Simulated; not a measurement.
**Al(111) + 1 ML N (top) / vacuum / Al(111) under bias**

Does a monolayer on one electrode make the current depend on the sign of the bias? Case: Al(111) + 1 ML N (top) / vacuum / Al(111).

Method: plane-wave DFT, PBE, PAW files; relaxation of a short slab with its outermost layers held, in the first sound run; inputs show where later runs differ.

## 1. The structure

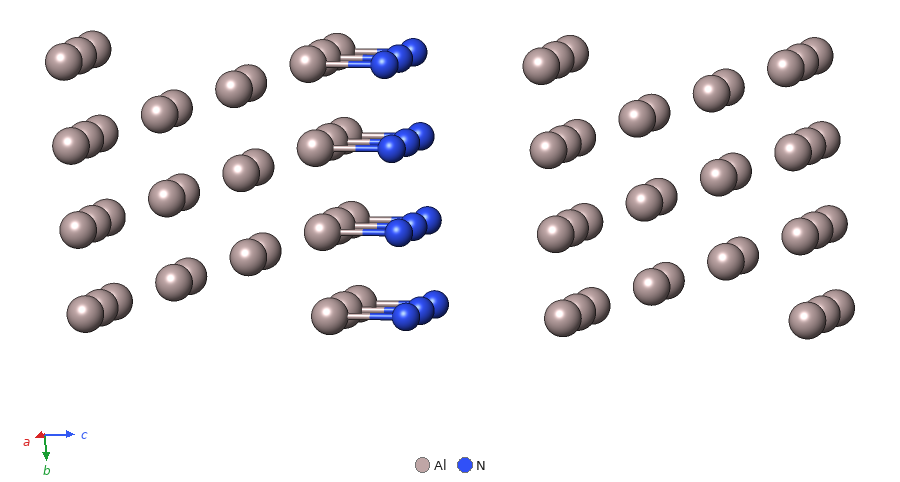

The starting structure, seen from the side, with the c axis across the page (aluminium light grey, nitrogen blue). 2×3×1 cells are drawn. Some periodic images of atoms are drawn too.

The cell holds 9 atoms: 8 Al and 1 N. Cell: a = 2.862 Å, b = 2.862 Å, c = 35.704 Å, α = 90.0°, β = 90.0°, γ = 120.0°. It derives from Al. Vacuum lies along c.

## 2. Relaxation of a short slab

The distances at the junction aren't known in advance. A short slab of four layers a side finds them cheaply; its lowest layers are held, and so are the top ones, which fixes the distance between the electrodes.

a

Contents of input.yaml:

```yaml
crystal:
  lattice:
    - [2.862347037, 0.0, 0.0]
    - [-1.4311735185, 2.4788652485, 0.0]
    - [0.0, 0.0, 35.7037529335]
  atoms:
    - { symbol: Al, position: [0.0, 0.0, 0.1680495608] }
    - { symbol: Al, position: [0.3333333333, 0.6666666667, 0.2335075695] }
    - { symbol: Al, position: [0.6666666667, 0.3333333333, 0.2989655782] }
    - { symbol: Al, position: [0.0, 0.0, 0.3644235868] }
    - { symbol: "N", position: [0.0, 0.0, 0.4255144621] }
    - { symbol: Al, position: [0.0, 0.0, 0.5515516328] }
    - { symbol: Al, position: [0.3333333333, 0.6666666667, 0.6170096414] }
    - { symbol: Al, position: [0.6666666667, 0.3333333333, 0.6824676501] }
    - { symbol: Al, position: [0.0, 0.0, 0.7479256588] }
kpoints:
  mp_grid: { grid: [10, 10, 1] }
hamiltonian:
  xc: pbe
scf:
  occupations: { method: fermi_dirac, width: 0.1 }
relax:
  f_tol: 0.03
  max_steps: 80
  constraints: [{ sites: [0, 1, 8, 7] }]
output:
  write_potential: true
  write_density: true
  volumetric_format: npy
```

Run with:

```console
$ dft run input.yaml --threads 8 --pin off --max-ram 14336MiB --backend cpu --events-out ev --progress --plain --runs-dir out
```

Numbers of over 12 decimals in the logs are rounded to 6 here.

What it wrote:

```text
Engine: dft, aarch64-unknown-linux-gnu
Pseudopotentials: kind: paw
Pseudopotential: Al, paw, valence charge 3, recommended cutoff 420 eV (normal), Al.paw
Pseudopotential: N, paw, valence charge 5, recommended cutoff 420 eV (normal), N.paw
Functional definition: PBE
  parameter kappa = 0.804
  parameter beta = 0.066725
  exchange = pbe_x(kappa = kappa, mu = beta*pi^2/3)
  correlation = pbe_c(beta = beta)
Crystal: 9 atoms, lattice volume = 253.331 Å³
Basis set: ecut = 420 eV, 4967 PW (Γ), exchange–correlation on 40×40×480 points (8 copies of the dense FFT grid, shifted against one another)
Bands: 24, of which v1, the nominal top of the filled ones, is band 15 counted from 1 (14 counted from 0)
Symmetry: 6 space group operations
Space group: P3m1 (ITA 156), of the structure as read, at distance tolerance 6.3e-5 Å
k-points: 14 of 100 (time reversal used)
Non-local potential: Al, projectors of the file, l = 0: 2, l = 1: 2, l = 2: 1
Non-local potential: N, projectors of the file, l = 0: 2, l = 1: 2, l = 2: 1
PAW form: soft (Blöchl's): semilocal exchange-correlation on the pseudo side does not see the compensation charge
PAW one-centre angular grid: Al, 110 points (default); XC on 64 Gauss nodes
PAW one-centre angular grid: N, 110 points (default); XC on 64 Gauss nodes
Initial density: superposition of atomic densities (neutral atoms: chi_scale 0, normalization atom), corrected by the library's trained network
Initial wavefunctions: pseudopotential atomic-orbital guess
Functional: x = pbe(κ = 0.804, μ = 0.219515), c = pbe(β = 0.066725)
SCF iter   1: F=—  HF=-4681.347668 eV  |F-HF|=—  |Δ(HF+E_count)|=         —  Δρ=5.45e-2  dr2=2.89e2  ethr=1.77e-3  ⟨swp⟩=10.2  Hψ=2337  notcnv=0  defer=4
preconditioner: auto → LDOS  [metal: Δε(μ)=0.019 eV  Ē_g=6.958 eV  σ=0.100 eV  W_gap=0.05  n_scr=20 (ndim 8)  ℏωp=12.6 eV  f_vac=0.313  D(μ)=4.71/eV (n_scr^D=20)  β→1.0]
SCF iter   2: F=—  HF=-4678.585055 eV  |F-HF|=—  |Δ(HF+E_count)|=    2.76e0  Δρ=9.16e-3  dr2=1.96e0  ethr=1.77e-3  ⟨swp⟩=3.5  Hψ=687  notcnv=0  defer=14
SCF iter   3: F=—  HF=-4678.700707 eV  |F-HF|=—  |Δ(HF+E_count)|=   1.16e-1  Δρ=2.20e-3  dr2=1.72e-2  ethr=1.77e-3  ⟨swp⟩=2.7  Hψ=546  notcnv=0  defer=11
SCF iter   4: F=—  HF=-4678.701738 eV  |F-HF|=—  |Δ(HF+E_count)|=   1.03e-3  Δρ=3.80e-4  dr2=6.16e-4  ethr=5.92e-5  ⟨swp⟩=2.6  Hψ=549  notcnv=0  defer=12
SCF iter   5: F=—  HF=-4678.701893 eV  |F-HF|=—  |Δ(HF+E_count)|=   1.56e-4  Δρ=8.50e-5  dr2=7.58e-5  ethr=2.12e-6  ⟨swp⟩=2.2  Hψ=516  notcnv=0  defer=12
SCF iter   6: F=-4678.701891 eV  HF=-4678.701891 eV  |F-HF|=2.97e-7  |Δ(HF+E_count)|=   2.62e-6  Δρ=2.40e-5  dr2=2.86e-6  ethr=7.76e-8  ⟨swp⟩=12.2  Hψ=3072  notcnv=0
SCF 1 converged in 6 iterations: F = -4678.701891 eV  dr2 = 2.86e-6
  Residual-converged pass: ⟨swp⟩=1.0  Hψ=392  notcnv=0  max |occ|·‖R‖ = 7.0e-9 eV (tolerance 1.0e-8 eV)  dr2=2.86e-6  dr2_onsite=1.95e-8  max |Δocc| = 7.1e-11
  greatest PAW one-centre occupation: 0.850 electrons in one spin orbital (limit 2), on the N atom at site 4 (counted from 0), in its partial waves of l = 0
relax step   1: F+E_penalty+E_count = -4678.70189056 eV  Δ(F+E_penalty+E_count) = +0.000e0 eV  max|allowed force component| = 2.364e0 eV/Å  Δτ_max = 0.0000 Å  (6 SCF iters, dr2 threshold 2.25e-5 eV, accepted)
Initial density: handed on by an earlier stage of this run
Initial wavefunctions: those handed on with the density
SCF iter   1: F=—  HF=-4679.339424 eV  |F-HF|=—  |Δ(HF+E_count)|=         —  Δρ=2.20e-2  dr2=9.57e0  ethr=3.10e-3  ⟨swp⟩=5.4  Hψ=1289  notcnv=0  defer=3
preconditioner: auto → LDOS  [metal: Δε(μ)=0.031 eV  Ē_g=6.855 eV  σ=0.100 eV  W_gap=0.08  n_scr=20 (ndim 8)  ℏωp=12.6 eV  f_vac=0.294  D(μ)=4.43/eV (n_scr^D=20)  β→1.0]
SCF iter   2: F=—  HF=-4679.162924 eV  |F-HF|=—  |Δ(HF+E_count)|=   1.77e-1  Δρ=2.96e-3  dr2=1.13e-1  ethr=3.10e-3  ⟨swp⟩=1.5  Hψ=481  notcnv=0  defer=10
SCF iter   3: F=—  HF=-4679.176220 eV  |F-HF|=—  |Δ(HF+E_count)|=   1.33e-2  Δρ=1.39e-3  dr2=2.14e-2  ethr=3.89e-4  ⟨swp⟩=2.4  Hψ=506  notcnv=0  defer=13
SCF iter   4: F=—  HF=-4679.175157 eV  |F-HF|=—  |Δ(HF+E_count)|=   1.06e-3  Δρ=4.05e-4  dr2=2.09e-3  ethr=7.38e-5  ⟨swp⟩=1.6  Hψ=406  notcnv=0  defer=11
SCF iter   5: F=-4679.175218 eV  HF=-4679.175234 eV  |F-HF|=1.66e-5  |Δ(HF+E_count)|=   7.68e-5  Δρ=6.48e-5  dr2=2.38e-5  ethr=3.45e-7  ⟨swp⟩=12.4  Hψ=3386  notcnv=0
SCF 2 converged in 5 iterations: F = -4679.175218 eV  dr2 = 2.38e-5
  Residual-converged pass: ⟨swp⟩=1.1  Hψ=394  notcnv=0  max |occ|·‖R‖ = 6.9e-9 eV (tolerance 1.0e-8 eV)  dr2=2.38e-5  dr2_onsite=1.95e-7  max |Δocc| = 1.3e-10
  greatest PAW one-centre occupation: 0.848 electrons in one spin orbital (limit 2), on the N atom at site 4 (counted from 0), in its partial waves of l = 0
relax step   2: F+E_penalty+E_count = -4679.17521755 eV  Δ(F+E_penalty+E_count) = -4.733e-1 eV  max|allowed force component| = 1.236e0 eV/Å  Δτ_max = 0.1570 Å  (5 SCF iters, dr2 threshold 1.00e-4 eV, accepted)
SCF iter   1: F=—  HF=-4679.390830 eV  |F-HF|=—  |Δ(HF+E_count)|=         —  Δρ=2.42e-2  dr2=1.05e1  ethr=3.10e-3  ⟨swp⟩=3.6  Hψ=1014  notcnv=0  defer=12
preconditioner: auto → LDOS  [metal: Δε(μ)=0.156 eV  Ē_g=6.940 eV  σ=0.100 eV  W_gap=0.34  n_scr=20 (ndim 8)  ℏωp=12.6 eV  f_vac=0.307  D(μ)=4.22/eV (n_scr^D=18)  β→1.0]
SCF iter   2: F=—  HF=-4679.199061 eV  |F-HF|=—  |Δ(HF+E_count)|=   1.92e-1  Δρ=4.05e-3  dr2=1.63e-1  ethr=3.10e-3  ⟨swp⟩=2.0  Hψ=506  notcnv=0  defer=13
SCF iter   3: F=—  HF=-4679.212179 eV  |F-HF|=—  |Δ(HF+E_count)|=   1.31e-2  Δρ=1.61e-3  dr2=3.04e-2  ethr=5.63e-4  ⟨swp⟩=2.4  Hψ=500  notcnv=0  defer=13
SCF iter   4: F=—  HF=-4679.211419 eV  |F-HF|=—  |Δ(HF+E_count)|=   7.60e-4  Δρ=5.04e-4  dr2=4.13e-3  ethr=1.05e-4  ⟨swp⟩=1.8  Hψ=378  notcnv=0  defer=13
SCF iter   5: F=-4679.211274 eV  HF=-4679.211322 eV  |F-HF|=4.81e-5  |Δ(HF+E_count)|=   9.74e-5  Δρ=8.90e-5  dr2=6.23e-5  ethr=3.29e-7  ⟨swp⟩=12.3  Hψ=3390  notcnv=0
SCF 3 converged in 5 iterations: F = -4679.211274 eV  dr2 = 6.23e-5
  Residual-converged pass: ⟨swp⟩=1.2  Hψ=397  notcnv=0  max |occ|·‖R‖ = 7.1e-9 eV (tolerance 1.0e-8 eV)  dr2=6.23e-5  dr2_onsite=4.23e-7  max |Δocc| = 1.3e-10
  greatest PAW one-centre occupation: 0.849 electrons in one spin orbital (limit 2), on the N atom at site 4 (counted from 0), in its partial waves of l = 0
relax step   3: F+E_penalty+E_count = -4679.21127370 eV  Δ(F+E_penalty+E_count) = -3.606e-2 eV  max|allowed force component| = 1.385e0 eV/Å  Δτ_max = 0.1939 Å  (5 SCF iters, dr2 threshold 9.55e-5 eV, accepted)
[...]
relax step   4: F+E_penalty+E_count = -4679.25626587 eV  Δ(F+E_penalty+E_count) = -4.499e-2 eV  max|allowed force component| = 1.123e-1 eV/Å  Δτ_max = 0.1000 Å  (5 SCF iters, dr2 threshold 1.00e-4 eV, accepted)
SCF iter   1: F=—  HF=-4679.257490 eV  |F-HF|=—  |Δ(HF+E_count)|=         —  Δρ=1.19e-3  dr2=2.68e-2  ethr=1.80e-3  ⟨swp⟩=2.0  Hψ=629  notcnv=0  defer=12
preconditioner: auto → LDOS  [metal: Δε(μ)=0.105 eV  Ē_g=6.866 eV  σ=0.100 eV  W_gap=0.25  n_scr=20 (ndim 8)  ℏωp=12.6 eV  f_vac=0.312  D(μ)=4.48/eV (n_scr^D=20)  β→1.0]
SCF iter   2: F=—  HF=-4679.257050 eV  |F-HF|=—  |Δ(HF+E_count)|=   4.40e-4  Δρ=1.44e-4  dr2=1.07e-4  ethr=9.23e-5  ⟨swp⟩=1.2  Hψ=460  notcnv=0  defer=12
SCF iter   3: F=—  HF=-4679.257086 eV  |F-HF|=—  |Δ(HF+E_count)|=   3.56e-5  Δρ=5.97e-5  dr2=4.03e-5  ethr=3.70e-7  ⟨swp⟩=2.4  Hψ=638  notcnv=0  defer=12
SCF iter   4: F=—  HF=-4679.256963 eV  |F-HF|=—  |Δ(HF+E_count)|=   1.22e-4  Δρ=1.60e-5  dr2=2.17e-6  ethr=1.39e-7  ⟨swp⟩=2.0  Hψ=485  notcnv=0  defer=12
SCF iter   5: F=—  HF=-4679.256964 eV  |F-HF|=—  |Δ(HF+E_count)|=   1.20e-6  Δρ=4.56e-6  dr2=1.91e-7  ethr=7.48e-9  ⟨swp⟩=2.0  Hψ=469  notcnv=0  defer=12
SCF iter   6: F=-4679.256964 eV  HF=-4679.256964 eV  |F-HF|=1.03e-8  |Δ(HF+E_count)|=   3.70e-8  Δρ=1.28e-6  dr2=1.49e-8  ethr=3.45e-10  ⟨swp⟩=9.6  Hψ=2182  notcnv=0
SCF 5 converged in 6 iterations: F = -4679.256964 eV  dr2 = 1.49e-8
relax step   5: F+E_penalty+E_count = -4679.25696448 eV  Δ(F+E_penalty+E_count) = -6.986e-4 eV  max|allowed force component| = 1.175e-2 eV/Å  Δτ_max = 0.0116 Å  (6 SCF iters, accepted)
NSCF: frozen V_eff on 14 k-points
the band table was solved once a step of the walk had ended and its energy, with any forces and stress, was formed, with the checks that follow a solve (2471 applications of the Hamiltonian). They found nothing against the state; the energy, forces and stress were not computed again (output.eigenvalues in the input reference)
WARN: The output density's exchange-correlation potential varies sharply where the density is thin. Do not read a vacuum level from v_tot or v_xc, or from such a field of the output density. On a cell that repeats whose density bears no net charge and no dipole along the vacuum's axis use v_es (v_loc + v_h of the components); under efield.dipole_correction with no amplitude use v_es + v_field, which holds any externa [...]
SCF converged after 6 iterations
Free energy (F): -4679.256964 eV
Harris-Foulkes:  -4679.256964 eV  (|F-HF|=1.03e-8)
Internal energy: -4679.109566 eV  (E = F + TS)
E sigma→0 (E₀):  -4679.183265 eV
Entropy (-TS):   -0.147399 eV (-16.378 meV/atom)
Fermi energy:    2.406951 eV
--- Per-component energies (eV) ---
  E_band       = -60.688116
  E_kinetic    = 294.515992
  E_local      = -8345.273183  (includes V_loc(G=0)·N_el)
  E_nonlocal   = 130.696005
  E_hartree    = 4101.725645
  E_xc         = -370.389238
  E_vxc        = -297.709201  (∫ρ·V_xc dr)
  E_paw        = -3864.129488  (= ΣΔE_a)
  E_vpaw       = -46.359991  (= ΣTr[D̂ρ^β])
  E_aug_tail   = 0.000064  (compensation charges beyond the density's cutoff)
  E_ewald      = 3373.744639
  E_smearing   = -0.147399  (= −TS)
  E_closure    = 0.000000  (closes the sum)
  Σ components = -4679.256964   (vs F -4679.256964, Δ=0.00e0)
--- Forces (eV/Å), atoms counted from 1 ---
  atom   1  Al    -0.00000000     0.00000000    -0.08955721
  atom   2  Al     0.00000000     0.00000000     0.17184125
  atom   3  Al     0.00000000    -0.00000000    -0.00299645
  atom   4  Al     0.00000000    -0.00000000     0.01086078
  atom   5  N      0.00000000    -0.00000000    -0.01174993
  atom   6  Al    -0.00000000     0.00000000    -0.00029967
  atom   7  Al    -0.00000000     0.00000000     0.00247079
  atom   8  Al    -0.00000000    -0.00000000    -0.17521395
  atom   9  Al     0.00000000    -0.00000000     0.09458516
  max |Σ_I F_I| component: 5.92e-5 eV/Å
--- Band table (eV; the first three rows and the last of 14) ---
  k-point 0: bands = [... 11 lower, 1.1801, 1.8269, 3.6313, 3.6313, 3.7108, 4.5921, 5.9151, 6.2152, ... 5 higher]
  k-point 1: bands = [... 11 lower, 1.3249, 2.0493, 3.0969, 3.5466, 4.0163, 4.8102, 6.1514, 6.4489, ... 5 higher]
  k-point 2: bands = [... 11 lower, 1.5267, 2.3300, 2.7044, 3.3324, 4.5436, 5.3742, 6.4285, 6.5336, ... 5 higher]
  k-point 13: bands = [... 11 lower, 0.5760, 0.7123, 1.1387, 1.3293, 1.3384, 1.5502, 1.7091, 2.3663, ... 5 higher]
--- Relaxed structure (5 steps of the walk, 5 accepted, 0 SCFs on fresh bases) ---
  F+E_penalty+E_count = -4679.25696448 eV   max|allowed force component| = 1.175e-2 eV/Å
  atoms:
    - { symbol: Al, position: [0.0, 0.0, 0.168050] }
    - { symbol: Al, position: [0.333333, 0.666667, 0.233508] }
    - { symbol: Al, position: [0.666667, 0.333333, 0.300337] }
    - { symbol: Al, position: [2.449012361498501e-19, 0, 0.364954] }
    - { symbol: N, position: [-4.23761320458167e-18, 0, 0.416335] }
    - { symbol: Al, position: [-1.6922788454257387e-18, 0, 0.547886] }
    - { symbol: Al, position: [0.333333, 0.666667, 0.615583] }
    - { symbol: Al, position: [0.666667, 0.333333, 0.682468] }
    - { symbol: Al, position: [0.0, 0.0, 0.747926] }
```

Elapsed: 5.6 s, on 8 threads of Arm Neoverse V1, shared host; peak memory 0.64 GiB; 40 s of CPU time.

This run has no spin polarisation although its electron count is odd.

Step by step:

```csv
step,energy less that of the first step (eV),largest force component (eV/Å)
1,0.0000,2.3645
2,-0.4733,1.2363
3,-0.5094,1.3853
4,-0.5544,0.1123
5,-0.5551,0.0118
```

Forces are held to the 6 operations that the run works with; a distortion that breaks them can't arise in this run.

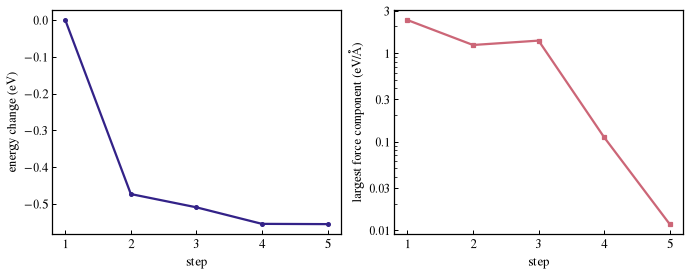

Energy and largest force along the relaxation.

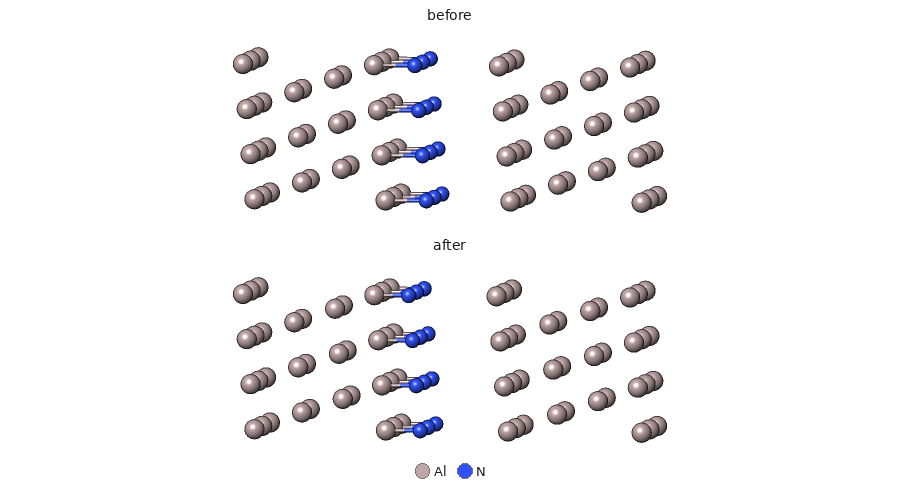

Before and after, at one scale.

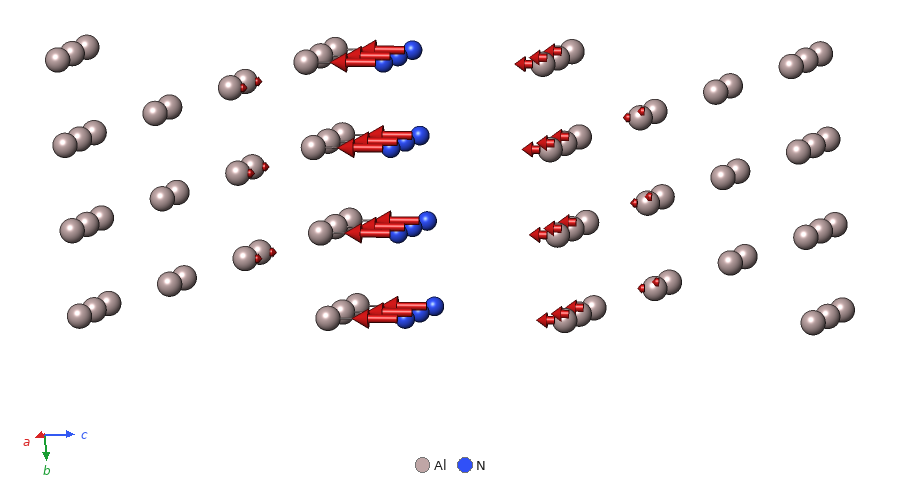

Displacements in the relaxation, exaggerated; the longest in the cell stands for 0.33 Å. 2×3×1 cells are drawn. Some periodic images of atoms are drawn too.

The atoms that moved most (Å):

```
atom     dx     dy      dz  length
  N5  0.000  0.000  -0.328   0.328
 Al6  0.000  0.000  -0.131   0.131
 Al7  0.000  0.000  -0.051   0.051
 Al3  0.000  0.000   0.049   0.049
 Al4  0.000  0.000   0.019   0.019
```

The relaxed structure:

```cif
data_structure
_symmetry_space_group_name_H-M 'P 1'
_symmetry_Int_Tables_number 1
_cell_length_a 2.8623
_cell_length_b 2.8623
_cell_length_c 35.7038
_cell_angle_alpha 90.000
_cell_angle_beta 90.000
_cell_angle_gamma 120.000
_cell_volume 253.33
loop_
_atom_site_label
_atom_site_type_symbol
_atom_site_fract_x
_atom_site_fract_y
_atom_site_fract_z
_atom_site_occupancy
Al1 Al 0.00000 0.00000 0.16805 1
Al2 Al 0.33333 0.66667 0.23351 1
Al3 Al 0.66667 0.33333 0.30034 1
Al4 Al 0.00000 0.00000 0.36495 1
N5 N 0.00000 0.00000 0.41633 1
Al6 Al 0.00000 0.00000 0.54789 1
Al7 Al 0.33333 0.66667 0.61558 1
Al8 Al 0.66667 0.33333 0.68247 1
Al9 Al 0.00000 0.00000 0.74793 1
```

This step gave:

| Quantity | Value |
| --- | --- |
| free energy | -4679.2570 eV |
| energy at zero smearing | -4679.1833 eV |
| Fermi energy | 2.407 eV |

The largest force component on a free atom ends at 0.012 eV/Å, under the tolerance of 0.03, after 5 steps.

[end of part 1 of 2]

[Logs are printed without paths, hosts, clocks, repeated set-up lines and the standing remarks that a program may print on its own settings, such as how far it seeks lower states.]

[Hosts, paths, dates, database ids (printed as entryN), source tags and the programs' standing remarks are cut or masked in the printed files.]
